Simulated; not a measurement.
**Run report: InAs, geometry relaxation (part 1 of 2)**

The run: geometry relaxation of InAs (P6₃mc, 4 atoms in the cell). Method and program: DFT, PBE, PAW with the program's default frozen-core files, scalar-relativistic, no spin polarisation.

The structure was built on a prototype by a generator; it need not be a known phase. Its volume is 0.87 times that of the source entry. It belongs to a series of runs on one base structure; here: wurtzite relaxed under pressure, PAW files. Figures and captions count atoms from 1; the log counts them from 0 in places.

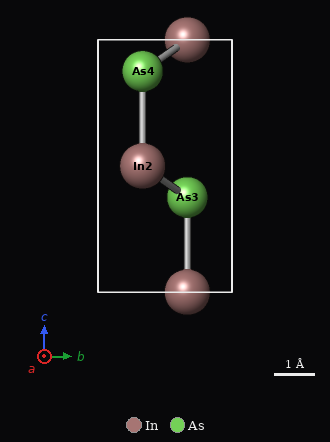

**Figure 1.** The starting structure (ball-and-stick view of the cell of the calculation, along the a axis; atoms are numbered from 1 in the order of the input).

### Input file
```yaml
crystal:
  lattice:
    - [3.8860847372, 0.0, 0.0]
    - [-1.9430423686, 3.3654481037, 0.0]
    - [0.0, 0.0, 6.3343181216]
  atoms:
    - { symbol: In, position: [0.3333333333, 0.6666666667, 0.0] }
    - { symbol: In, position: [0.6666666667, 0.3333333333, 0.5] }
    - { symbol: As, position: [0.3333333333, 0.6666666667, 0.376] }
    - { symbol: As, position: [0.6666666667, 0.3333333333, 0.876] }
kpoints:
  mp_grid: { grid: [9, 9, 5] }
scf:
  occupations: { method: fermi_dirac, width: 0.05 }
hamiltonian:
  xc: pbe
  pseudopotentials: { kind: paw }
output:
  forces: true
  stress: true
  eigenvalues: true
  write_density: true
  write_potential: true
  elf: true
  volumetric_format: npy
relax:
  f_tol: 0.005
  max_steps: 40
  cell: { p_target: 28.0, stress_tol: 0.03 }
```

Hardware: 1 thread of AMD EPYC (Zen 5), 128 GiB of memory available, shared host.

Run as:
```bash
dft run input.yaml --threads 1 --pin off --max-ram 3584MiB --backend cpu --events-out ev --progress --plain --runs-dir out
```

### The program's output
```
Engine: dft, x86_64-unknown-linux-gnu
Pseudopotentials: kind: paw
Pseudopotential: In, paw, valence charge 13, recommended cutoff 420 eV (normal), In.paw
Pseudopotential: As, paw, valence charge 15, recommended cutoff 420 eV (normal), As.paw
Functional definition: PBE
  parameter kappa = 0.804
  parameter beta = 0.06672455060314922
  exchange = pbe_x(kappa = kappa, mu = beta*pi^2/3)
  correlation = pbe_c(beta = beta)
Crystal: 4 atoms, lattice volume = 82.843 Å³
Basis set: ecut = 420 eV, 1653 PW (Γ), exchange–correlation on 54×54×90 points (8 copies of the dense FFT grid, shifted against one another)
Bands: 34, of which v1, the nominal top of the filled ones, is band 28 counted from 1 (27 counted from 0)
Symmetry: 12 space group operations
Space group: P63mc (ITA 186), of the structure as read, at distance tolerance 4.4e-5 Å
k-points: 36 of 405 (time reversal used)
Non-local potential: In, projectors of the file, l = 0: 2, l = 1: 2, l = 2: 2, l = 3: 2
Non-local potential: As, projectors of the file, l = 0: 2, l = 1: 2, l = 2: 3, l = 3: 1
PAW form: soft (Blöchl's): semilocal exchange-correlation on the pseudo side does not see the compensation charge
PAW one-centre angular grid: In, 590 points (default); XC on 64 Gauss nodes
PAW one-centre angular grid: As, 590 points (default); XC on 64 Gauss nodes
Initial density: superposition of atomic densities (neutral atoms: chi_scale 0, normalization atom), corrected by the library's trained network
Initial wavefunctions: pseudopotential atomic-orbital guess
Functional: x = pbe(κ = 0.804, μ = 0.2195149727645171), c = pbe(β = 0.06672455060314922)
SCF iter   1: F=—  HF=-20905.743492 eV  |F-HF|=—  |Δ(HF+E_count)|=         —  Δρ=9.84e-4  dr2=8.27e-4  ethr=1.77e-3  ⟨swp⟩=7.0  Hψ=5530  notcnv=0
preconditioner: auto → Resta (q_TF=auto, 2.556 Å⁻¹)  ε∞=3.5  [insulator: Δε(μ)=1.183 eV  Ē_g=15.356 eV  σ=0.050 eV  W_gap=1.00  n_scr=22 (ndim 8)  ℏωp=24.5 eV  f_vac=0.037  D(μ)=0.00/eV (n_scr^D=0)  ε∞_Penn≈3.5]
SCF iter   2: F=—  HF=-20905.742579 eV  |F-HF|=—  |Δ(HF+E_count)|=   9.14e-4  Δρ=5.50e-4  dr2=2.56e-4  ethr=1.48e-6  ⟨swp⟩=2.9  Hψ=2517  notcnv=0  defer=1
SCF iter   3: F=—  HF=-20905.742624 eV  |F-HF|=—  |Δ(HF+E_count)|=   4.49e-5  Δρ=1.07e-4  dr2=8.00e-6  ethr=4.58e-7  ⟨swp⟩=2.0  Hψ=2188  notcnv=0  defer=2
SCF iter   4: F=—  HF=-20905.742614 eV  |F-HF|=—  |Δ(HF+E_count)|=   9.74e-6  Δρ=5.17e-5  dr2=2.33e-6  ethr=1.43e-8  ⟨swp⟩=2.0  Hψ=2188  notcnv=0  defer=2
SCF iter   5: F=—  HF=-20905.742615 eV  |F-HF|=—  |Δ(HF+E_count)|=   7.70e-7  Δρ=2.76e-5  dr2=6.91e-7  ethr=4.16e-9  ⟨swp⟩=2.0  Hψ=2180  notcnv=0  defer=2
SCF iter   6: F=-20905.742616 eV  HF=-20905.742616 eV  |F-HF|=8.77e-8  |Δ(HF+E_count)|=   8.28e-7  Δρ=9.08e-6  dr2=8.04e-8  ethr=1.79e-10  ⟨swp⟩=9.9  Hψ=8796  notcnv=0
SCF 1 converged in 6 iterations: F = -20905.742616 eV  dr2 = 8.04e-8
  greatest PAW one-centre occupation: 0.999 electrons in one spin orbital (limit 2), on the As atom at site 3 (counted from 0), in its partial waves of l = 2
relax step   1: F+E_penalty+E_count = -20905.74261568 eV  Δ(F+E_penalty+E_count) = +0.000e0 eV  max|allowed force component| = 5.945e-2 eV/Å  Δτ_max = 0.0000 Å  P = +39.806 GPa  Ω = 82.843 Å³  (6 SCF iters, dr2 threshold 1.00e-7 eV, accepted)
Crystal: 4 atoms, lattice volume = 92.166 Å³
Basis set: ecut = 420 eV, 1799 PW (Γ), exchange–correlation on 54×54×90 points (8 copies of the dense FFT grid, shifted against one another)
Initial density: handed on by an earlier stage of this run
Initial wavefunctions: those handed on with the density
iter 1 solved again at ethr=5.07e-5 eV; its pass at ethr=3.10e-3 eV (dr2=2.84e-2 eV) is discarded
SCF iter   1: F=—  HF=-20907.496013 eV  |F-HF|=—  |Δ(HF+E_count)|=         —  Δρ=4.76e-3  dr2=2.83e-2  ethr=5.07e-5  ⟨swp⟩=1.1  Hψ=7298  notcnv=0
preconditioner: auto → Resta (q_TF=auto, 2.511 Å⁻¹)  ε∞=3.4  [insulator: Δε(μ)=0.760 eV  Ē_g=14.841 eV  σ=0.050 eV  W_gap=1.00  n_scr=22 (ndim 8)  ℏωp=23.2 eV  f_vac=0.068  D(μ)=0.00/eV (n_scr^D=0)  ε∞_Penn≈3.4]
SCF iter   2: F=—  HF=-20907.492439 eV  |F-HF|=—  |Δ(HF+E_count)|=   3.57e-3  Δρ=2.66e-3  dr2=7.96e-3  ethr=5.05e-5  ⟨swp⟩=2.6  Hψ=2006  notcnv=0
SCF iter   3: F=—  HF=-20907.493567 eV  |F-HF|=—  |Δ(HF+E_count)|=   1.13e-3  Δρ=7.20e-4  dr2=8.14e-4  ethr=1.42e-5  ⟨swp⟩=2.0  Hψ=2281  notcnv=0
SCF iter   4: F=—  HF=-20907.493770 eV  |F-HF|=—  |Δ(HF+E_count)|=   2.03e-4  Δρ=3.24e-4  dr2=1.40e-4  ethr=1.45e-6  ⟨swp⟩=2.0  Hψ=2232  notcnv=0
SCF iter   5: F=—  HF=-20907.493947 eV  |F-HF|=—  |Δ(HF+E_count)|=   1.77e-4  Δρ=8.07e-5  dr2=7.66e-6  ethr=2.50e-7  ⟨swp⟩=2.0  Hψ=1513  notcnv=0
SCF iter   6: F=—  HF=-20907.493958 eV  |F-HF|=—  |Δ(HF+E_count)|=   1.09e-5  Δρ=2.79e-5  dr2=5.97e-7  ethr=1.37e-8  ⟨swp⟩=2.0  Hψ=2233  notcnv=0
SCF iter   7: F=-20907.493959 eV  HF=-20907.493959 eV  |F-HF|=5.72e-8  |Δ(HF+E_count)|=   1.37e-6  Δρ=4.51e-6  dr2=2.46e-8  ethr=7.14e-10  ⟨swp⟩=11.0  Hψ=9654  notcnv=0
SCF 2 converged in 7 iterations: F = -20907.493959 eV  dr2 = 2.46e-8
relax step   2: F+E_penalty+E_count = -20907.49395924 eV  Δ(F+E_penalty+E_count) = -1.751e0 eV  max|allowed force component| = 6.044e-2 eV/Å  Δτ_max = 0.0121 Å  P = +21.772 GPa  Ω = 92.166 Å³  energy of the carried Pulay correction = -3.276e-3 eV  (7 SCF iters, dr2 threshold 4.00e-7 eV, accepted)
Crystal: 4 atoms, lattice volume = 88.714 Å³
Basis set: ecut = 420 eV, 1761 PW (Γ), exchange–correlation on 54×54×90 points (8 copies of the dense FFT grid, shifted against one another)
iter 1 solved again at ethr=5.26e-6 eV; its pass at ethr=3.10e-3 eV (dr2=2.94e-3 eV) is discarded
SCF iter   1: F=—  HF=-20906.967954 eV  |F-HF|=—  |Δ(HF+E_count)|=         —  Δρ=1.57e-3  dr2=2.91e-3  ethr=5.26e-6  ⟨swp⟩=2.0  Hψ=7151  notcnv=0
preconditioner: auto → Resta (q_TF=auto, 2.527 Å⁻¹)  ε∞=3.5  [insulator: Δε(μ)=0.930 eV  Ē_g=14.988 eV  σ=0.050 eV  W_gap=1.00  n_scr=22 (ndim 8)  ℏωp=23.7 eV  f_vac=0.040  D(μ)=0.00/eV (n_scr^D=0)  ε∞_Penn≈3.5]
SCF iter   2: F=—  HF=-20906.967549 eV  |F-HF|=—  |Δ(HF+E_count)|=   4.05e-4  Δρ=8.87e-4  dr2=8.37e-4  ethr=5.20e-6  ⟨swp⟩=2.6  Hψ=2126  notcnv=0
SCF iter   3: F=—  HF=-20906.967619 eV  |F-HF|=—  |Δ(HF+E_count)|=   6.97e-5  Δρ=2.27e-4  dr2=7.61e-5  ethr=1.50e-6  ⟨swp⟩=2.4  Hψ=2253  notcnv=0
SCF iter   4: F=—  HF=-20906.967615 eV  |F-HF|=—  |Δ(HF+E_count)|=   3.25e-6  Δρ=1.03e-4  dr2=1.26e-5  ethr=1.36e-7  ⟨swp⟩=2.0  Hψ=2232  notcnv=0
SCF iter   5: F=—  HF=-20906.967631 eV  |F-HF|=—  |Δ(HF+E_count)|=   1.53e-5  Δρ=2.37e-5  dr2=6.00e-7  ethr=2.24e-8  ⟨swp⟩=2.0  Hψ=1513  notcnv=0
SCF iter   6: F=-20906.967632 eV  HF=-20906.967631 eV  |F-HF|=8.25e-8  |Δ(HF+E_count)|=   8.06e-7  Δρ=8.33e-6  dr2=5.01e-8  ethr=7.14e-10  ⟨swp⟩=10.2  Hψ=9506  notcnv=0
SCF 3 converged in 6 iterations: F = -20906.967632 eV  dr2 = 5.01e-8
relax step   3: F+E_penalty+E_count = -20906.96763158 eV  Δ(F+E_penalty+E_count) = +5.263e-1 eV  max|allowed force component| = 7.250e-2 eV/Å  Δτ_max = 0.0025 Å  P = +27.404 GPa  Ω = 88.714 Å³  energy of the carried Pulay correction = -2.104e-3 eV  (6 SCF iters, dr2 threshold 4.00e-7 eV, accepted)
Crystal: 4 atoms, lattice volume = 88.346 Å³
iter 1 solved again at ethr=1.74e-7 eV; its pass at ethr=3.10e-3 eV (dr2=9.74e-5 eV) is discarded
SCF iter   1: F=—  HF=-20906.904576 eV  |F-HF|=—  |Δ(HF+E_count)|=         —  Δρ=3.79e-4  dr2=8.81e-5  ethr=1.74e-7  ⟨swp⟩=3.1  Hψ=6587  notcnv=0
preconditioner: auto → Resta (q_TF=auto, 2.529 Å⁻¹)  ε∞=3.5  [insulator: Δε(μ)=0.927 eV  Ē_g=15.015 eV  σ=0.050 eV  W_gap=1.00  n_scr=22 (ndim 8)  ℏωp=23.7 eV  f_vac=0.043  D(μ)=0.00/eV (n_scr^D=0)  ε∞_Penn≈3.5]
SCF iter   2: F=—  HF=-20906.904546 eV  |F-HF|=—  |Δ(HF+E_count)|=   3.01e-5  Δρ=1.98e-4  dr2=2.62e-5  ethr=1.57e-7  ⟨swp⟩=2.0  Hψ=1860  notcnv=0
SCF iter   3: F=—  HF=-20906.904544 eV  |F-HF|=—  |Δ(HF+E_count)|=   2.30e-6  Δρ=3.44e-5  dr2=1.46e-6  ethr=4.68e-8  ⟨swp⟩=2.0  Hψ=2220  notcnv=0
SCF iter   4: F=-20906.904544 eV  HF=-20906.904544 eV  |F-HF|=1.91e-7  |Δ(HF+E_count)|=   4.53e-7  Δρ=1.57e-5  dr2=2.74e-7  ethr=7.14e-10  ⟨swp⟩=10.9  Hψ=11570  notcnv=0
SCF 4 converged in 4 iterations: F = -20906.904544 eV  dr2 = 2.74e-7
  greatest PAW one-centre occupation: 0.999 electrons in one spin orbital (limit 2), on the As atom at site 2 (counted from 0), in its partial waves of l = 2
relax step   4: F+E_penalty+E_count = -20906.90454384 eV  Δ(F+E_penalty+E_count) = +6.309e-2 eV  max|allowed force component| = 3.657e-2 eV/Å  Δτ_max = 0.0036 Å  P = +28.044 GPa  Ω = 88.346 Å³  energy of the carried Pulay correction = -1.977e-3 eV  (4 SCF iters, dr2 threshold 4.00e-7 eV, accepted)
Crystal: 4 atoms, lattice volume = 88.358 Å³
iter 1 solved again at ethr=9.65e-8 eV; its pass at ethr=3.10e-3 eV (dr2=5.40e-5 eV) is discarded
SCF iter   1: F=—  HF=-20906.906826 eV  |F-HF|=—  |Δ(HF+E_count)|=         —  Δρ=3.15e-4  dr2=4.83e-5  ethr=9.65e-8  ⟨swp⟩=3.0  Hψ=6214  notcnv=0
preconditioner: auto → Resta (q_TF=auto, 2.529 Å⁻¹)  ε∞=3.5  [insulator: Δε(μ)=0.905 eV  Ē_g=15.014 eV  σ=0.050 eV  W_gap=1.00  n_scr=22 (ndim 8)  ℏωp=23.7 eV  f_vac=0.043  D(μ)=0.00/eV (n_scr^D=0)  ε∞_Penn≈3.5]
SCF iter   2: F=—  HF=-20906.906802 eV  |F-HF|=—  |Δ(HF+E_count)|=   2.41e-5  Δρ=1.60e-4  dr2=1.50e-5  ethr=8.63e-8  ⟨swp⟩=1.1  Hψ=1314  notcnv=0
SCF iter   3: F=—  HF=-20906.906799 eV  |F-HF|=—  |Δ(HF+E_count)|=   3.58e-6  Δρ=2.06e-5  dr2=4.47e-7  ethr=2.68e-8  ⟨swp⟩=2.4  Hψ=1766  notcnv=0
SCF iter   4: F=-20906.906799 eV  HF=-20906.906799 eV  |F-HF|=1.01e-8  |Δ(HF+E_count)|=   1.84e-8  Δρ=5.89e-6  dr2=3.21e-8  ethr=1.49e-10  ⟨swp⟩=9.7  Hψ=9148  notcnv=0
SCF 5 converged in 4 iterations: F = -20906.906799 eV  dr2 = 3.21e-8
relax step   5: F+E_penalty+E_count = -20906.90679872 eV  Δ(F+E_penalty+E_count) = -2.255e-3 eV  max|allowed force component| = 2.236e-3 eV/Å  Δτ_max = 0.0033 Å  P = +27.996 GPa  Ω = 88.358 Å³  energy of the carried Pulay correction = -1.981e-3 eV  (4 SCF iters, dr2 threshold 8.36e-8 eV, accepted)
Initial wavefunctions: pseudopotential atomic-orbital guess (no wavefunctions were taken with the density)
iter 1 solved again at ethr=3.04e-8 eV; its pass at ethr=3.10e-3 eV (dr2=1.70e-5 eV) is discarded
SCF iter   1: F=—  HF=-20906.908744 eV  |F-HF|=—  |Δ(HF+E_count)|=         —  Δρ=1.14e-4  dr2=1.95e-6  ethr=3.04e-8  ⟨swp⟩=3.3  Hψ=8234  notcnv=0
preconditioner: auto → Resta (q_TF=auto, 2.529 Å⁻¹)  ε∞=3.5  [insulator: Δε(μ)=0.904 eV  Ē_g=15.014 eV  σ=0.050 eV  W_gap=1.00  n_scr=22 (ndim 8)  ℏωp=23.7 eV  f_vac=0.043  D(μ)=0.00/eV (n_scr^D=0)  ε∞_Penn≈3.5]
SCF iter   2: F=—  HF=-20906.908744 eV  |F-HF|=—  |Δ(HF+E_count)|=   9.13e-7  Δρ=5.59e-5  dr2=4.70e-7  ethr=3.49e-9  ⟨swp⟩=2.0  Hψ=1990  notcnv=0
SCF iter   3: F=—  HF=-20906.908749 eV  |F-HF|=—  |Δ(HF+E_count)|=   4.55e-6  Δρ=1.40e-5  dr2=4.29e-8  ethr=8.39e-10  ⟨swp⟩=2.1  Hψ=1872  notcnv=0
SCF iter   4: F=—  HF=-20906.908749 eV  |F-HF|=—  |Δ(HF+E_count)|=   2.21e-7  Δρ=1.52e-6  dr2=1.96e-9  ethr=7.67e-11  ⟨swp⟩=2.0  Hψ=2232  notcnv=0
SCF iter   5: F=—  HF=-20906.908749 eV  |F-HF|=—  |Δ(HF+E_count)|=   2.12e-9  Δρ=6.15e-7  dr2=3.04e-10  ethr=3.50e-12  ⟨swp⟩=2.0  Hψ=2232  notcnv=0
SCF iter   6: F=-20906.908749 eV  HF=-20906.908749 eV  |F-HF|=1.46e-11  |Δ(HF+E_count)|=  9.68e-10  Δρ=1.05e-7  dr2=1.21e-11  ethr=1.00e-12  ⟨swp⟩=4.3  Hψ=5721  notcnv=0
SCF 6 converged in 6 iterations: F = -20906.908749 eV  dr2 = 1.21e-11
relax step   6: F+E_penalty+E_count = -20906.90874919 eV  Δ(F+E_penalty+E_count) = -1.950e-3 eV  max|allowed force component| = 2.073e-3 eV/Å  Δτ_max = 0.0000 Å  P = +27.994 GPa  Ω = 88.358 Å³  stress off target by 2.39e-2 GPa  SCF on the basis re-selected at this cell (its energy is not comparable with the rows above)  (6 SCF iters)
```

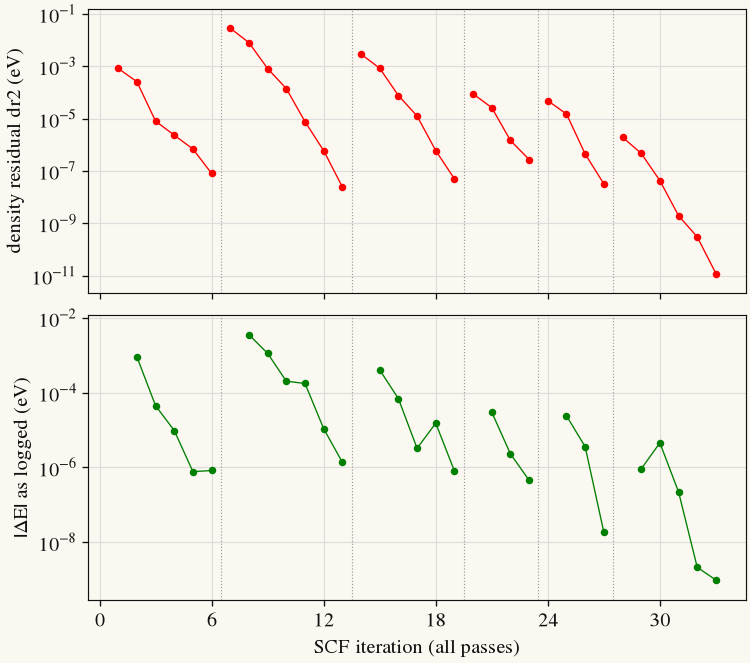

**Figure 2.** Convergence of the self-consistent field: density residual dr2 and size of the energy change against the SCF iteration. The dotted lines part the SCF passes of the relaxation: geometry steps, rejected trials and re-solves on a re-selected basis. The 6 passes take 4 to 7 iterations each, 33 in all.

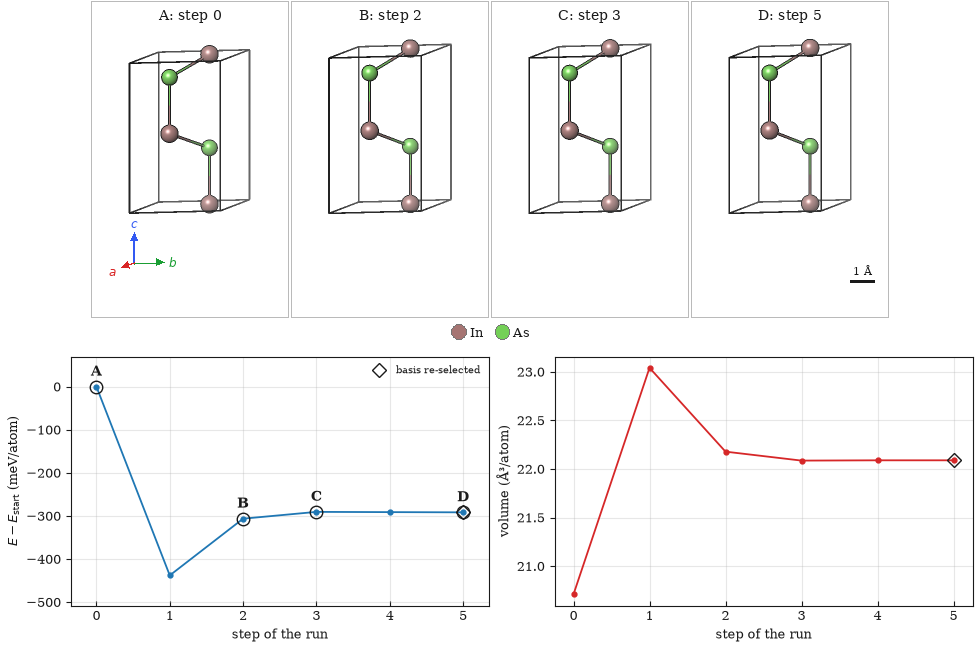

**Figure 3.** Frames of the relaxation (ball-and-stick view of the cell of the calculation, seen slightly off an axis) above the curves, on which the letters mark them (the first geometry is step 0 here and step 1 in the log).

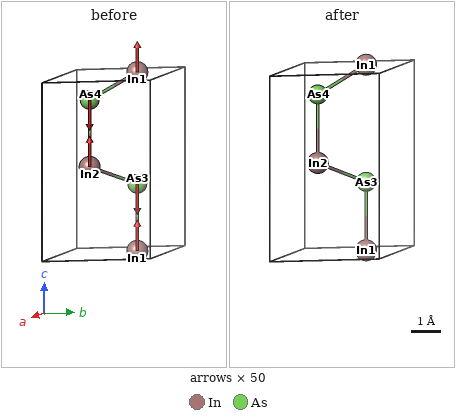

**Figure 4.** Before (left) and after (right) the relaxation, at one scale (ball-and-stick view of the cell of the calculation, seen slightly off an axis). The red arrows give the displacements (without the part carried along by the change of the cell), magnified 50 times. The largest moves relative to the cell, 0.022 Å, are those of In1, In2, As3 and As4. Largest moves by element: As 0.022 Å, In 0.022 Å. Cell: a = b 3.886 → 3.938 Å (+1.3 %), c 6.334 → 6.578 Å (+3.8 %). Volume +6.7 %. Among the contacts that change: In1–As3 2.382 → 2.429 Å. The space group stays P6_3mc (No. 186). Over 4 geometry steps the energy falls by 291 meV per atom. Largest force component: 0.059 eV/Å at the start, 0.0021 eV/Å at the end. Pressure: 39.81 GPa at the start and 27.99 GPa at the end. A last SCF at the same geometry on a re-selected plane-wave basis shifts the energy by −0.5 meV per atom. (Atoms are counted from 1 in the order of the input.)

The run behind this (4 atoms in its input) took 22 s (wall time) on one thread of AMD EPYC 9R45 (Zen 5). The machine was shared, so the time is rough. The program was a development build.
